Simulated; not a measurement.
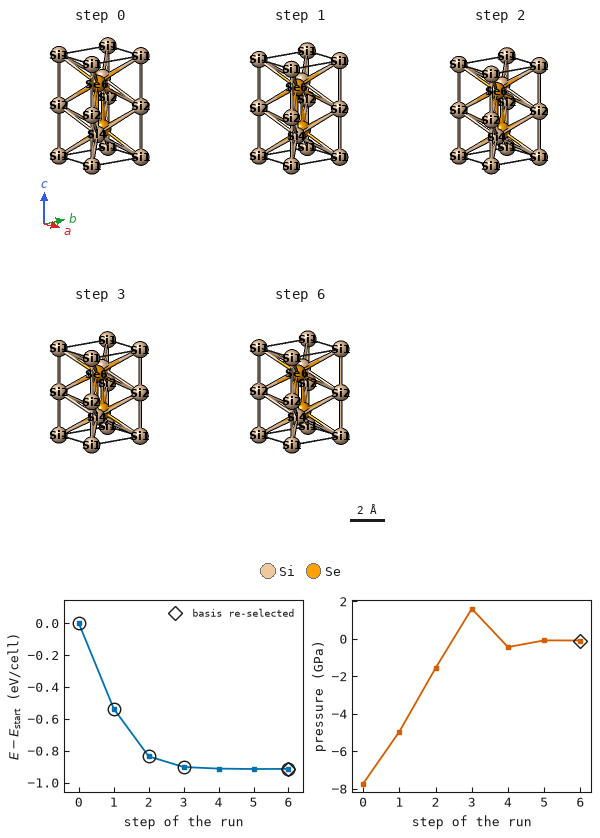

Frames of a relaxation of a crystal of Si2Se (a generated structure, set up in P6_3/mmc) (coarse preliminary run), marked on the history of the run. The picture is a ball-and-stick view of the cell of the calculation, seen slightly off an axis.

Level of theory: DFT PBE, scalar-relativistic, plane waves, PAW.

Input
```yaml
crystal:
  lattice:
    - [4.88890703, 0.0, 0.0]
    - [-2.44445352, 4.23391769, 0.0]
    - [0.0, 0.0, 6.07535547]
  atoms:
    - { symbol: Si, position: [0.0, 0.0, 0.0] }
    - { symbol: Si, position: [0.0, 0.0, 0.5] }
    - { symbol: Si, position: [0.33333333, 0.66666667, 0.75] }
    - { symbol: Si, position: [0.66666667, 0.33333333, 0.25] }
    - { symbol: Se, position: [0.33333333, 0.66666667, 0.25] }
    - { symbol: Se, position: [0.66666667, 0.33333333, 0.75] }
basis:
  ecutwfc: 420
kpoints:
  mp_grid: { grid: [6, 6, 4] }
hamiltonian:
  xc: pbe
scf:
  occupations: { method: gaussian, width: 0.1 }
  lower_state_search: "off"
output:
  forces: true
  stress: true
  eigenvalues: true
relax:
  adjacent_minimum: "off"
  f_tol: 0.04
  max_steps: 70
  cell: { stress_tol: 0.4 }
```

Run as
```bash
dft run input.yaml --threads 1 --pin off --max-ram 2560MiB --backend cpu --events-out ev --progress --plain --runs-dir out
```

Q: Describe the path.

A: After 5 accepted moves (6 points after the start) the energy has fallen by 0.913 eV per cell of the calculation. All forces vanish by symmetry, so only the cell relaxes. The pressure goes from −7.72 to −0.08 GPa. At 1 point the geometry stayed and the basis and grid were re-selected for the new cell (energy shift of 0.9 meV per cell of the calculation at most each time). No atom moves by more than 0.005 Å relative to the cell. The drawn cell changes as follows: a = b 4.889 → 4.886 Å (−0.1 %), c 6.075 → 5.224 Å (−14.0 %); the volume changes by −14.1 %. Some distances before and after: Si3–Se5 3.038 → 2.612 Å, Si1–Si2 3.038 → 2.612 Å, Si1–Se5 3.205 → 3.109 Å, Si1–Si3 3.205 → 3.109 Å. The space group stays P6_3/mmc (No. 194). Energy changes below include the shifts from bases selected anew. From step 0 to 1: volume −7.6 %, energy −0.536 eV per cell of the calculation. From step 1 to 2: volume −6.1 %, energy −0.299 eV per cell of the calculation. From step 2 to 3: volume −3.5 %, energy −66.6 meV per cell of the calculation. From step 3 to 6: volume +2.6 %, energy −11.7 meV per cell of the calculation.

Cost: the PBE cell relaxation behind this (6 atoms in its input) took 19 s of wall time on one thread of Intel Xeon 6975P-C (Granite Rapids), with a peak memory of 0.47 GiB. The host was shared, and the program was a development build.
